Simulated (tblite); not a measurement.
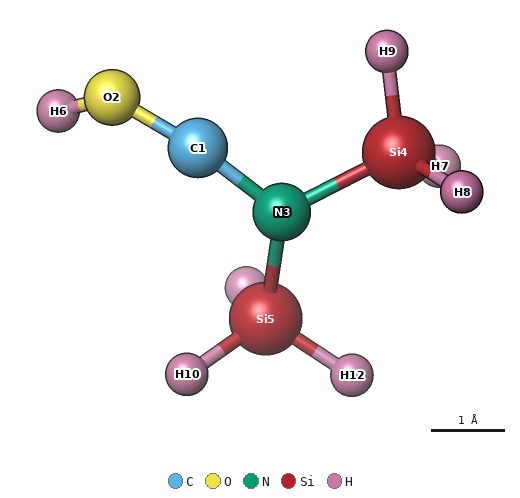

Figure 1. The structure as given in the input (ball-and-stick view, seen at a tilt; atoms are numbered from 1 in the order of the input).

**Geometry relaxation of CH$_{7}$NOSi$_{2}$**

System: CH$_{7}$NOSi$_{2}$, SMILES O[C]N([SiH3])[SiH3].
Method: GFN2-xTB geometry optimisation, gas phase (tblite 0.8.0).

### Input
```
{"job": {"kind": "relax", "xc": "GFN2-xTB", "basis": "xTB"}, "charge": 0, "multiplicity": 1}
C      0.315442     1.045017     0.858223
O      0.976650     1.613551     1.919279
N     -0.463344     0.256911    -0.088484
Si    -1.637261     1.187268    -1.103110
Si    -0.998444    -1.378571     0.492297
H      1.008721     1.262063     2.841445
H     -2.975260     0.826797    -0.715073
H     -1.441665     0.889201    -2.468167
H     -1.478559     2.571618    -0.867986
H      0.117523    -2.146114     0.875869
H     -1.853233    -1.209363     1.617138
H     -1.698835    -2.038441    -0.552035
```

The first line tells a small driver script what to run in tblite; the rest is the geometry in Å.

Launched with:
```bash
OMP_NUM_THREADS=1 python <driver script> task.json out
```

### What the program printed
```
step      E/eV     max force
  0    -435.95182    4.158
  1    -436.64340    3.699
  2    -437.53721    2.471
  3    -437.75599    2.097
  4    -437.92727    2.126
  5    -438.16727    1.895
  6    -438.35678    1.536
  7    -438.53601    1.346
  8    -438.65851    1.261
  9    -438.76161    1.070
 10    -438.81860    0.753
 11    -438.85438    0.670
 12    -438.91633    0.719
 13    -438.95533    0.635
 14    -439.00476    0.624
 15    -439.04823    0.585
 16    -439.07928    0.481
 17    -439.10432    0.443
 18    -439.13324    0.462
 19    -439.16850    0.696
 20    -439.19974    0.605
 21    -439.21851    0.283
 22    -439.22583    0.204
 23    -439.23090    0.210
 24    -439.23719    0.312
 25    -439.24414    0.259
 26    -439.24970    0.213
 27    -439.25304    0.191
 28    -439.25649    0.202
 29    -439.25983    0.186
 30    -439.26165    0.096
 31    -439.26240    0.103
 32    -439.26310    0.101
 33    -439.26440    0.150
 34    -439.26642    0.188
 35    -439.26859    0.144
 36    -439.27007    0.112
 37    -439.27083    0.065
 38    -439.27135    0.077
 39    -439.27187    0.063
 40    -439.27227    0.050
 41    -439.27259    0.055
 42    -439.27302    0.080
 43    -439.27371    0.116
 44    -439.27448    0.105
 45    -439.27499    0.053
 46    -439.27524    0.040
 47    -439.27545    0.057
 48    -439.27585    0.087
 49    -439.27654    0.098
 50    -439.27716    0.066
 51    -439.27753    0.049
 52    -439.27774    0.052
 53    -439.27800    0.055
 54    -439.27846    0.083
 55    -439.27911    0.091
 56    -439.27982    0.075
 57    -439.28048    0.074
 58    -439.28109    0.066
 59    -439.28172    0.067
 60    -439.28235    0.062
 61    -439.28284    0.055
 62    -439.28321    0.049
 63    -439.28371    0.060
 64    -439.28460    0.069
 65    -439.28589    0.083
 66    -439.28663    0.057
 67    -439.28739    0.080
 68    -439.28783    0.060
 69    -439.28826    0.052
 70    -439.28860    0.053
 71    -439.28927    0.079
 72    -439.28994    0.078
 73    -439.29086    0.053
 74    -439.29167    0.047
 75    -439.29209    0.025
 76    -439.29219    0.014
 77    -439.29222    0.012
 78    -439.29224    0.012
 79    -439.29226    0.012
 80    -439.29229    0.013
 81    -439.29231    0.011
 82    -439.29232    0.009
 83    -439.29234    0.010
 84    -439.29235    0.011
 85    -439.29236    0.008
```

### Trajectory as extended XYZ (Å, eV, eV/Å), 18 of the 30 frames kept, from step=0 to step=85
```
12
Properties=species:S:1:pos:R:3:forces:R:3 step=0 energy=-435.95182
C     0.3154    1.0450    0.8582    0.0480   2.5980  -2.3120
O     0.9767    1.6136    1.9193   -2.0770  -2.2000  -2.4350
N    -0.4633    0.2569   -0.0885    0.9550   0.2800   4.0370
Si   -1.6373    1.1873   -1.1031    0.9770  -0.4900   1.1790
Si   -0.9984   -1.3786    0.4923    0.0170   1.1320  -0.5960
H     1.0087    1.2621    2.8414   -0.1100  -0.8920   0.3570
H    -2.9753    0.8268   -0.7151   -0.5130  -0.2540   0.2090
H    -1.4417    0.8892   -2.4682    0.2820  -0.4810  -1.0260
H    -1.4786    2.5716   -0.8680    0.2690   0.9470   0.2610
H     0.1175   -2.1461    0.8759    1.1630  -0.4770   0.2850
H    -1.8532   -1.2094    1.6171   -0.5690   0.2060   0.7380
H    -1.6988   -2.0384   -0.5520   -0.4420  -0.3700  -0.6970
12
Properties=species:S:1:pos:R:3:forces:R:3 step=6 energy=-438.35678
C     0.3293    1.3766    0.5908   -0.4690  -0.9790   1.0870
O     0.8705    1.5116    1.8011   -0.1630   0.1730  -1.3880
N    -0.5379    0.3554    0.1918    0.8590   0.0600   0.5360
Si   -1.5406    1.1693   -1.0082   -0.4170   0.2290  -0.2740
Si   -0.9805   -1.3783    0.5781   -0.0190   1.1280  -0.4960
H     0.8575    0.9924    2.6368   -0.5810  -0.7570  -0.5740
H    -2.9228    0.7947   -0.6953   -0.0580  -0.1080   0.0910
H    -1.3813    0.8212   -2.4219    0.2880  -0.2060   0.1260
H    -1.4297    2.5986   -0.8365    0.0820   0.2060   0.0200
H     0.2036   -2.1494    0.8842    0.2990   0.0190   0.1120
H    -1.9078   -1.2145    1.6750   -0.1910  -0.1400   0.3530
H    -1.6887   -1.9978   -0.5865    0.3700   0.3770   0.4060
12
Properties=species:S:1:pos:R:3:forces:R:3 step=9 energy=-438.76161
C     0.2839    1.4237    0.5808   -0.1060   0.2380  -0.4080
O     0.8633    1.5059    1.7249    0.0170  -0.8680   0.6260
N    -0.5592    0.4148    0.2681   -0.1860  -0.5090  -0.5330
Si   -1.5430    1.1981   -0.9930    0.0370  -0.0190   0.2070
Si   -0.9593   -1.2974    0.6296    0.2280   0.3770   0.2340
H     0.6896    0.7679    2.3700    0.0970   0.0620  -0.1300
H    -2.8828    0.7652   -0.6762   -0.5120  -0.1020   0.0960
H    -1.3078    0.7595   -2.3472    0.3020  -0.2050  -0.2620
H    -1.3953    2.6135   -0.8221   -0.0560   0.4020  -0.0570
H     0.2453   -2.1202    0.8910   -0.1830   0.4390   0.0930
H    -1.9418   -1.2445    1.7240    0.2000  -0.0690   0.0150
H    -1.6211   -1.9065   -0.5407    0.1610   0.2540   0.1200
12
Properties=species:S:1:pos:R:3:forces:R:3 step=15 energy=-439.04823
C     0.2585    1.4351    0.5620    0.0720  -0.3090   0.1890
O     0.8388    1.2877    1.7131   -0.0290  -0.2090   0.1380
N    -0.5720    0.4598    0.1421   -0.1960   0.1640   0.3730
Si   -1.6335    1.2465   -1.0400    0.1070  -0.1490   0.0730
Si   -0.9252   -1.1908    0.7175    0.1690   0.4240  -0.3660
H     0.5899    0.4811    2.2285    0.0770  -0.0740  -0.1270
H    -2.9705    0.7517   -0.6601    0.0780   0.1910  -0.1980
H    -1.1669    0.6798   -2.3009   -0.1780   0.1120  -0.1710
H    -1.4280    2.6819   -0.8563   -0.2130  -0.1950  -0.1630
H     0.2871   -1.9392    0.9758    0.3320   0.0690   0.2240
H    -1.8852   -1.2671    1.8034   -0.0350   0.1690   0.2810
H    -1.5212   -1.7463   -0.4756   -0.1840  -0.1920  -0.2530
12
Properties=species:S:1:pos:R:3:forces:R:3 step=21 energy=-439.21851
C     0.2882    1.3955    0.6361   -0.1090   0.1600   0.2060
O     0.8652    1.0934    1.7579    0.0430  -0.0740  -0.1540
N    -0.6499    0.5336    0.1937    0.1860   0.0270  -0.0100
Si   -1.6487    1.2269   -1.0770   -0.1130   0.1340  -0.1570
Si   -0.8984   -1.1331    0.7073   -0.1310  -0.1900   0.0590
H     0.5609    0.2514    2.1652    0.0390  -0.0740   0.0920
H    -3.0210    0.8149   -0.7410    0.0840  -0.0420  -0.1380
H    -1.1703    0.6834   -2.3571   -0.1450   0.0570   0.1190
H    -1.5358    2.6708   -0.9511    0.0620  -0.0080  -0.0620
H     0.3799   -1.7481    1.0899   -0.0200   0.0370  -0.1400
H    -1.7876   -1.1885    1.8737   -0.0270   0.0390  -0.0310
H    -1.5109   -1.7202   -0.4883    0.1310  -0.0660   0.2170
12
Properties=species:S:1:pos:R:3:forces:R:3 step=27 energy=-439.25304
C     0.2497    1.4210    0.6943    0.0740  -0.0570  -0.0060
O     0.8841    1.0505    1.7627   -0.1390   0.0800   0.1040
N    -0.6494    0.5485    0.1971   -0.0780   0.0280   0.0650
Si   -1.6474    1.2441   -1.0779   -0.0610   0.0450  -0.0830
Si   -0.9015   -1.1244    0.7214   -0.0260  -0.0540   0.0170
H     0.5851    0.2009    2.1640    0.1320  -0.0430  -0.0710
H    -3.0157    0.8065   -0.8009   -0.0690  -0.0280   0.0140
H    -1.2197    0.6954   -2.3616    0.0430  -0.0320  -0.0390
H    -1.5271    2.6847   -0.9866    0.0650   0.0650   0.0120
H     0.3956   -1.7206    1.0589   -0.0140  -0.0200  -0.0360
H    -1.7954   -1.1589    1.8869    0.0490   0.0320  -0.0530
H    -1.4867   -1.7678   -0.4487    0.0230  -0.0160   0.0740
12
Properties=species:S:1:pos:R:3:forces:R:3 step=30 energy=-439.26165
C     0.2424    1.4223    0.7076   -0.0760   0.0530   0.0250
O     0.8685    1.0519    1.7794   -0.0080   0.0260  -0.0180
N    -0.6650    0.5589    0.2062    0.0280  -0.0180   0.0110
Si   -1.6520    1.2548   -1.0823   -0.0470   0.0000  -0.0670
Si   -0.9009   -1.1177    0.7285   -0.0220  -0.0720  -0.0400
H     0.6115    0.1751    2.1477    0.0390  -0.0300   0.0010
H    -3.0217    0.7982   -0.8173    0.0070   0.0440   0.0150
H    -1.2273    0.6926   -2.3671    0.0420   0.0120   0.0380
H    -1.5108    2.6991   -0.9947    0.0260  -0.0570   0.0070
H     0.4013   -1.7201    1.0417   -0.0290   0.0140   0.0030
H    -1.7971   -1.1466    1.8885    0.0490   0.0150  -0.0010
H    -1.4773   -1.7886   -0.4287   -0.0100   0.0120   0.0260
12
Properties=species:S:1:pos:R:3:forces:R:3 step=36 energy=-439.27007
C     0.1780    1.4460    0.7435    0.0090  -0.0230   0.0450
O     0.8455    1.0691    1.7889   -0.0300  -0.0520   0.0180
N    -0.6786    0.5537    0.2060   -0.0230   0.0190  -0.0150
Si   -1.6578    1.2489   -1.0906    0.0330   0.0030   0.0210
Si   -0.9033   -1.1261    0.7158    0.0050  -0.0050   0.0350
H     0.6698    0.1570    2.1257    0.0050   0.0850  -0.0730
H    -3.0336    0.8209   -0.8223   -0.0110   0.0100  -0.0290
H    -1.2035    0.6922   -2.3651   -0.0020  -0.0380   0.0030
H    -1.4773    2.6841   -0.9969   -0.0050   0.0410  -0.0080
H     0.3964   -1.7231    1.0286    0.0620  -0.0390  -0.0010
H    -1.7704   -1.1268    1.8941   -0.0120  -0.0180   0.0350
H    -1.4935   -1.8160   -0.4184   -0.0310   0.0170  -0.0320
12
Properties=species:S:1:pos:R:3:forces:R:3 step=42 energy=-439.27302
C     0.1429    1.4595    0.7685   -0.0090  -0.0030  -0.0230
O     0.8324    1.0703    1.7943    0.0010   0.0230  -0.0020
N    -0.6910    0.5563    0.2142   -0.0240  -0.0050   0.0030
Si   -1.6559    1.2538   -1.0935    0.0410  -0.0230   0.0650
Si   -0.8995   -1.1312    0.7224    0.0170   0.0610   0.0070
H     0.6862    0.1418    2.0836    0.0070  -0.0300   0.0440
H    -3.0364    0.8347   -0.8385   -0.0240   0.0110  -0.0290
H    -1.1913    0.6756   -2.3542    0.0000  -0.0250  -0.0180
H    -1.4625    2.6882   -1.0032   -0.0110   0.0180  -0.0200
H     0.4082   -1.7306    1.0187   -0.0150  -0.0140  -0.0170
H    -1.7590   -1.1268    1.9093    0.0320  -0.0300  -0.0020
H    -1.5023   -1.8117   -0.4121   -0.0160   0.0180  -0.0070
12
Properties=species:S:1:pos:R:3:forces:R:3 step=45 energy=-439.27499
C     0.1247    1.4624    0.7802    0.0260  -0.0030   0.0200
O     0.8257    1.0765    1.8000   -0.0080  -0.0360   0.0040
N    -0.6968    0.5530    0.2194   -0.0280   0.0370  -0.0020
Si   -1.6525    1.2557   -1.0937    0.0160  -0.0320   0.0310
Si   -0.8942   -1.1359    0.7235   -0.0100   0.0520  -0.0010
H     0.7047    0.1406    2.0864   -0.0140   0.0440  -0.0040
H    -3.0424    0.8543   -0.8625   -0.0210  -0.0070   0.0040
H    -1.1883    0.6580   -2.3465    0.0140  -0.0040  -0.0120
H    -1.4648    2.6925   -1.0155    0.0170  -0.0130  -0.0110
H     0.4120   -1.7431    1.0097   -0.0090  -0.0050  -0.0350
H    -1.7383   -1.1398    1.9207    0.0200  -0.0240   0.0080
H    -1.5181   -1.7944   -0.4123   -0.0040  -0.0100  -0.0010
12
Properties=species:S:1:pos:R:3:forces:R:3 step=51 energy=-439.27753
C     0.1090    1.4780    0.8034   -0.0140  -0.0100  -0.0040
O     0.8213    1.0774    1.8085    0.0050   0.0100   0.0020
N    -0.7140    0.5714    0.2387    0.0090  -0.0210   0.0050
Si   -1.6535    1.2505   -1.0957   -0.0040   0.0120  -0.0090
Si   -0.8941   -1.1244    0.7256   -0.0030  -0.0300   0.0010
H     0.7072    0.1362    2.0751   -0.0160  -0.0070   0.0240
H    -3.0534    0.8699   -0.8857    0.0080  -0.0170   0.0180
H    -1.1727    0.6342   -2.3341    0.0060  -0.0080   0.0010
H    -1.4490    2.6848   -1.0360    0.0130   0.0170  -0.0120
H     0.4097   -1.7538    0.9704    0.0260   0.0310  -0.0280
H    -1.7047   -1.1672    1.9437    0.0000   0.0150   0.0120
H    -1.5341   -1.7769   -0.4045   -0.0290   0.0080  -0.0100
12
Properties=species:S:1:pos:R:3:forces:R:3 step=57 energy=-439.28048
C     0.1011    1.4786    0.8140    0.0030  -0.0210  -0.0060
O     0.8165    1.0813    1.8193   -0.0630  -0.0360   0.0130
N    -0.7268    0.5743    0.2530   -0.0020   0.0010  -0.0180
Si   -1.6514    1.2479   -1.0974    0.0210  -0.0030  -0.0020
Si   -0.8995   -1.1285    0.7228    0.0280   0.0170  -0.0030
H     0.6921    0.1450    2.1038   -0.0010   0.0250  -0.0230
H    -3.0547    0.8682   -0.8874    0.0600   0.0210  -0.0010
H    -1.1571    0.6097   -2.3227   -0.0270   0.0130   0.0320
H    -1.4274    2.6829   -1.0659   -0.0140  -0.0400   0.0050
H     0.4252   -1.7388    0.9042   -0.0220   0.0160  -0.0120
H    -1.6690   -1.1876    1.9703    0.0280   0.0010  -0.0400
H    -1.5771   -1.7532   -0.4047   -0.0090   0.0060   0.0560
12
Properties=species:S:1:pos:R:3:forces:R:3 step=60 energy=-439.28235
C     0.0742    1.4850    0.8371    0.0020   0.0100   0.0140
O     0.7961    1.0774    1.8330   -0.0080   0.0080   0.0180
N    -0.7455    0.5809    0.2652    0.0610   0.0030  -0.0080
Si   -1.6460    1.2462   -1.0988   -0.0210   0.0120  -0.0540
Si   -0.8972   -1.1236    0.7224    0.0120  -0.0350  -0.0070
H     0.6936    0.1325    2.0936   -0.0260   0.0020  -0.0010
H    -3.0508    0.8769   -0.8984    0.0140   0.0210  -0.0010
H    -1.1448    0.5898   -2.3094   -0.0140  -0.0050  -0.0040
H    -1.4049    2.6767   -1.0897   -0.0150   0.0010   0.0160
H     0.4364   -1.7243    0.8531   -0.0070  -0.0050  -0.0010
H    -1.6322   -1.1952    1.9879    0.0200  -0.0050  -0.0090
H    -1.6071   -1.7424   -0.3866   -0.0180  -0.0050   0.0360
12
Properties=species:S:1:pos:R:3:forces:R:3 step=66 energy=-439.28663
C     0.0036    1.5118    0.9096    0.0040   0.0060  -0.0250
O     0.7228    1.0991    1.9057   -0.0290  -0.0280  -0.0050
N    -0.7541    0.5930    0.2792   -0.0360   0.0040  -0.0170
Si   -1.6212    1.2380   -1.1206    0.0290  -0.0110   0.0480
Si   -0.8805   -1.1250    0.7048    0.0140   0.0150  -0.0050
H     0.6671    0.1382    2.1204   -0.0380   0.0040   0.0030
H    -3.0405    0.9277   -0.9344   -0.0100   0.0010   0.0060
H    -1.1172    0.5029   -2.2830   -0.0110   0.0210  -0.0350
H    -1.3446    2.6611   -1.1591    0.0130   0.0020   0.0060
H     0.4631   -1.7114    0.6508   -0.0120  -0.0420   0.0030
H    -1.4693   -1.2564    2.0409    0.0410   0.0340   0.0080
H    -1.7573   -1.6989   -0.3050    0.0350  -0.0050   0.0130
12
Properties=species:S:1:pos:R:3:forces:R:3 step=72 energy=-439.28994
C     0.0409    1.4993    0.8751    0.0000  -0.0180  -0.0010
O     0.7249    1.0893    1.8972   -0.0340  -0.0160  -0.0240
N    -0.7274    0.5845    0.2507   -0.0180  -0.0120   0.0090
Si   -1.6228    1.2431   -1.1230    0.0120  -0.0060   0.0250
Si   -0.8711   -1.1256    0.7038   -0.0140  -0.0230  -0.0060
H     0.6260    0.1372    2.1341   -0.0030   0.0150   0.0050
H    -3.0341    0.9145   -0.9070   -0.0140  -0.0010  -0.0030
H    -1.1455    0.5399   -2.3170   -0.0030   0.0250  -0.0050
H    -1.3681    2.6715   -1.1264    0.0180  -0.0100  -0.0130
H     0.4684   -1.7289    0.7048   -0.0430  -0.0040  -0.0100
H    -1.4938   -1.2188    2.0297    0.0370   0.0160  -0.0110
H    -1.7257   -1.7260   -0.3127    0.0620   0.0330   0.0350
12
Properties=species:S:1:pos:R:3:forces:R:3 step=78 energy=-439.29224
C    -0.0007    1.5069    0.9039   -0.0020  -0.0030  -0.0040
O     0.6808    1.0957    1.9261    0.0020   0.0050   0.0010
N    -0.7404    0.5847    0.2569    0.0040  -0.0040   0.0000
Si   -1.6149    1.2396   -1.1307   -0.0020   0.0010   0.0000
Si   -0.8590   -1.1287    0.7006   -0.0040   0.0010  -0.0040
H     0.6034    0.1381    2.1477   -0.0030   0.0010  -0.0040
H    -3.0341    0.9397   -0.9227   -0.0010   0.0000  -0.0060
H    -1.1387    0.5205   -2.3157   -0.0060   0.0070   0.0010
H    -1.3271    2.6611   -1.1576    0.0080   0.0020   0.0000
H     0.4696   -1.7431    0.6115    0.0060   0.0030   0.0070
H    -1.3966   -1.2261    2.0613    0.0030  -0.0090   0.0080
H    -1.7706   -1.7085   -0.2717   -0.0040  -0.0040   0.0000
12
Properties=species:S:1:pos:R:3:forces:R:3 step=81 energy=-439.29231
C     0.0016    1.5065    0.9012   -0.0030  -0.0100   0.0030
O     0.6805    1.0969    1.9261   -0.0030  -0.0070  -0.0050
N    -0.7384    0.5833    0.2557   -0.0050   0.0000  -0.0030
Si   -1.6149    1.2403   -1.1300    0.0010   0.0010   0.0010
Si   -0.8591   -1.1299    0.7007   -0.0010   0.0070  -0.0020
H     0.5998    0.1397    2.1490    0.0020   0.0090  -0.0010
H    -3.0340    0.9396   -0.9235   -0.0040   0.0010   0.0010
H    -1.1418    0.5235   -2.3169    0.0010  -0.0010  -0.0070
H    -1.3260    2.6614   -1.1569    0.0060   0.0040   0.0030
H     0.4699   -1.7440    0.6138    0.0040   0.0030   0.0040
H    -1.3949   -1.2277    2.0624    0.0000  -0.0070   0.0010
H    -1.7709   -1.7094   -0.2721    0.0010  -0.0010   0.0060
12
Properties=species:S:1:pos:R:3:forces:R:3 step=85 energy=-439.29236
C    -0.0017    1.5059    0.9025   -0.0020   0.0040  -0.0040
O     0.6791    1.0959    1.9255    0.0040   0.0040  -0.0030
N    -0.7404    0.5828    0.2553   -0.0050   0.0010   0.0040
Si   -1.6157    1.2413   -1.1304    0.0000   0.0000  -0.0060
Si   -0.8594   -1.1298    0.7011    0.0040  -0.0050   0.0040
H     0.6026    0.1382    2.1458   -0.0020  -0.0050   0.0050
H    -3.0354    0.9407   -0.9254    0.0040   0.0060   0.0010
H    -1.1423    0.5252   -2.3180   -0.0010   0.0000  -0.0020
H    -1.3222    2.6618   -1.1568    0.0000  -0.0020   0.0040
H     0.4712   -1.7415    0.6167    0.0010   0.0010  -0.0010
H    -1.3936   -1.2289    2.0636   -0.0020  -0.0030  -0.0020
H    -1.7706   -1.7116   -0.2705    0.0010  -0.0010   0.0020
```

### Summary

| quantity | value |
| --- | --- |
| outcome | converged |
| total energy | −439.2924 eV |
| hardware | 1 CPU thread, shared host |
| wall time | 2 s |
| peak memory | 0.17 GiB |

Hardware: one thread of Arm Neoverse V1. The machine was shared with other jobs.
